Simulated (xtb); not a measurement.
# AlBH2ClO2F: frequency calculation (part 1 of 2)

The run: frequency calculation of AlBH2ClO2F. Method and program: GFN2-xTB (xtb 6.7.1).

The geometry was optimised with GFN2-xTB.

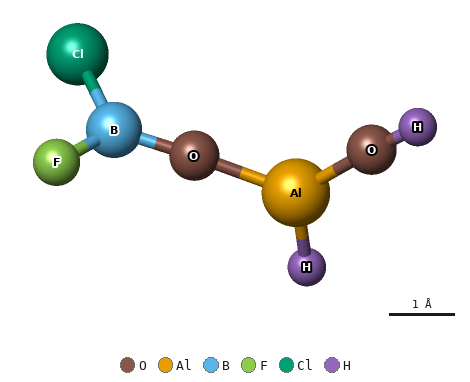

*The structure (ball-and-stick view, seen at a tilt). Sticks mark near contacts.*

Bond lengths as drawn: Al–H 1.49 Å, Al–O 1.63 to 1.69 Å, B–Cl 1.72 Å, B–F 1.33 Å, B–O 1.32 Å and H–O 0.95 Å.

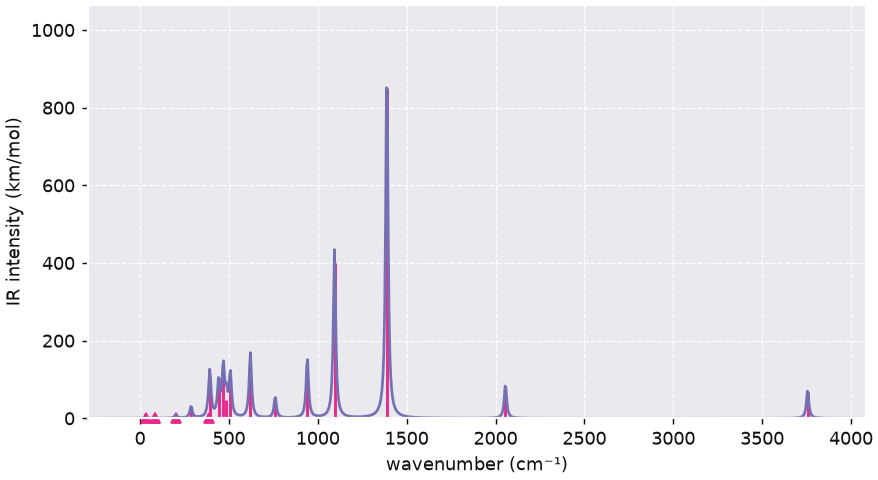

*Harmonic infrared spectrum, unscaled: sticks (degenerate modes added up, dark ones marked on the axis) with a Lorentzian envelope of 16 cm⁻¹ full width, scaled to the tallest stick.*

18 modes from 35 to 3756 cm⁻¹, none imaginary. The strongest line is at 1388 cm⁻¹ (851 km/mol).

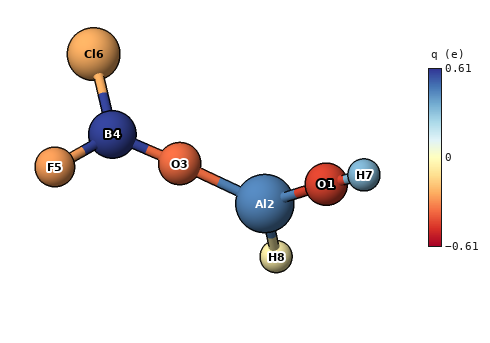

*Mulliken charges, as the colour of each atom (ball-and-stick view, seen at a tilt; atoms are numbered from 1 in the order of the input).*

By element: O −0.44 to −0.36, Al +0.45, B +0.58, F −0.27, Cl −0.23 and H −0.05 to +0.33 e.

The input and output of the run follow.

## Input file (input.xyz)
```
8
start
O      0.10556    -2.09140    -1.07287
Al    -0.51191    -1.08488     0.05286
O      0.04071     0.49411     0.25802
B      0.42897     1.73348     0.46888
F      1.40530     1.99477     1.33428
Cl    -0.28086     3.08621    -0.33219
H      0.42716    -2.71430    -1.71020
H     -1.61492    -1.41799     1.00122
```

## File xtb.inp
```
$hess
   step=0.002
$end
```

Command:
```bash
xtb input.xyz -I xtb.inp --hess --gfn 2 > xtb.out
```

## Log
```
* xtb version 6.7.1
   ID    Z sym.   atoms
    1    8 O      1, 3
    2   13 Al     2
    3    5 B      4
    4    9 F      5
    5   17 Cl     6
    6    1 H      7, 8

           -------------------------------------------------
          |                Calculation Setup                |
           -------------------------------------------------

          program call               : xtb input.xyz -I xtb.inp --hess --gfn 2
          coordinate file            : input.xyz
          omp threads                :                     1

           -------------------------------------------------
          |                 G F N 2 - x T B                 |
           -------------------------------------------------

      * Hamiltonian:
        H0-scaling (s, p, d)           1.850000    2.230000    2.230000
        zeta-weighting                 0.500000
      * Dispersion:
        s8                             2.700000
        a1                             0.520000
        a2                             5.000000
        s9                             5.000000
      * Repulsion:
        kExp                           1.500000    1.000000
        rExp                           1.000000
      * Coulomb:
        alpha                          2.000000
        third order                    shell-resolved
        anisotropic                    true
        a3                             3.000000
        a5                             4.000000
        cn-shift                       1.200000
        cn-exp                         4.000000
        max-rad                        5.000000

          ...................................................
          :                      SETUP                      :
          :.................................................:
          :  # basis functions                  38          :
          :  # atomic orbitals                  36          :
          :  # shells                           16          :
          :  # electrons                        34          :
          :  max. iterations                   250          :
          :  Hamiltonian                  GFN2-xTB          :
          :  restarted?                      false          :
          :  GBSA solvation                  false          :
          :  PC potential                    false          :
          :  electronic temp.          300.0000000     K    :
          :  accuracy                    1.0000000          :
          :  -> integral cutoff          0.2500000E+02      :
          :  -> integral neglect         0.1000000E-07      :
          :  -> SCF convergence          0.1000000E-05 Eh   :
          :  -> wf. convergence          0.1000000E-03 e    :
          :  Broyden damping             0.4000000          :
          :  net charge                          0          :
          :  unpaired electrons                  0          :
          ...................................................

 iter      E             dE          RMSdq      gap      omega  full diag
   1    -20.8867019 -0.208867E+02  0.165E+01    4.84       0.0  T
   2    -21.0824282 -0.195726E+00  0.919E+00    4.92       1.0  T
   3    -21.0878076 -0.537941E-02  0.392E+00    4.45       1.0  T
   4    -21.1123373 -0.245297E-01  0.164E+00    4.82       1.0  T
   5    -21.1147660 -0.242867E-02  0.850E-01    4.89       1.0  T
   6    -21.1151504 -0.384341E-03  0.328E-01    4.83       1.0  T
   7    -21.1152130 -0.626890E-04  0.116E-01    4.82       1.0  T
   8    -21.1152275 -0.144286E-04  0.682E-02    4.84       1.0  T
   9    -21.1152321 -0.466073E-05  0.595E-02    4.83       1.0  T
  10    -21.1152422 -0.100199E-04  0.305E-02    4.83       1.2  T
  11    -21.1152449 -0.277356E-05  0.225E-02    4.83       1.6  T
  12    -21.1152463 -0.136086E-05  0.545E-03    4.83       6.5  T
  13    -21.1152465 -0.183413E-06  0.134E-03    4.83      26.4  T
  14    -21.1152465 -0.192924E-08  0.491E-04    4.83      72.0  T
  15    -21.1152465 -0.651607E-09  0.192E-04    4.83     184.3  T

   *** convergence criteria satisfied after 15 iterations ***

         #    Occupation            Energy/Eh            Energy/eV
      -------------------------------------------------------------
         1        2.0000           -1.0511709             -28.6038
       ...           ...                  ...                  ...
        11        2.0000           -0.5073366             -13.8053
        12        2.0000           -0.4965404             -13.5116
        13        2.0000           -0.4940672             -13.4443
        14        2.0000           -0.4744975             -12.9117
        15        2.0000           -0.4575450             -12.4504
        16        2.0000           -0.4441714             -12.0865
        17        2.0000           -0.4345215             -11.8239 (HOMO)
        18                         -0.2569615              -6.9923 (LUMO)
        19                         -0.2217321              -6.0336
        20                         -0.1726586              -4.6983
        21                         -0.0852364              -2.3194
        22                         -0.0769022              -2.0926
       ...                                ...                  ...
        36                          1.1322598              30.8104
      -------------------------------------------------------------
                  HL-Gap            0.1775601 Eh            4.8317 eV
             Fermi-level           -0.3457415 Eh           -9.4081 eV

 SCC (total)                   0 d,  0 h,  0 min,  0.011 sec
 SCC setup                      ...        0 min,  0.000 sec (  1.175%)
 Dispersion                     ...        0 min,  0.000 sec (  0.378%)
 classical contributions        ...        0 min,  0.000 sec (  0.176%)
 integral evaluation            ...        0 min,  0.001 sec ( 13.272%)
 iterations                     ...        0 min,  0.007 sec ( 61.174%)
 molecular gradient             ...        0 min,  0.003 sec ( 22.444%)
 printout                       ...        0 min,  0.000 sec (  1.270%)

         :::::::::::::::::::::::::::::::::::::::::::::::::::::
         ::                     SUMMARY                     ::
         :::::::::::::::::::::::::::::::::::::::::::::::::::::
         :: total energy             -21.014741878063 Eh    ::
         :: gradient norm              0.000189315686 Eh/a0 ::
         :: HOMO-LUMO gap              4.831655085938 eV    ::
         ::.................................................::
         :: SCC energy               -21.115243224290 Eh    ::
         :: -> isotropic ES            0.125529950667 Eh    ::
         :: -> anisotropic ES          0.000603219493 Eh    ::
         :: -> anisotropic XC         -0.009817759934 Eh    ::
         :: -> dispersion             -0.004222896828 Eh    ::
         :: repulsion energy           0.100501346227 Eh    ::
         :: add. restraining           0.000000000000 Eh    ::
         :: total charge               0.000000000000 e     ::
         :::::::::::::::::::::::::::::::::::::::::::::::::::::

           -------------------------------------------------
          |                Numerical Hessian                |
           -------------------------------------------------
step length          :   0.00200
SCC accuracy         :   0.30000
Hessian scale factor :   1.00000
frozen atoms in %    :   0.00000    0
RMS gradient         :   0.00019
estimated CPU  time      0.00 min

writing file <hessian>.

 projected vibrational frequencies (cm⁻¹)
eigval :       -0.00    -0.00     0.00     0.00     0.00     0.00
eigval :       34.77    82.35    86.64   200.78   287.10   385.31
eigval :      392.79   442.64   468.51   486.10   507.89   620.52
eigval :      760.52   941.09  1094.10  1388.44  2055.61  3755.82
           -------------------------------------------------
          |                Property Printout                |
           -------------------------------------------------

    * Orbital Energies and Occupations
```

Run time: the xtb run behind this (8 atoms in its input) needed 0.35 s (wall time) on one thread of Intel Xeon at 2.7 GHz. The host was shared with other jobs, which can slow a run.
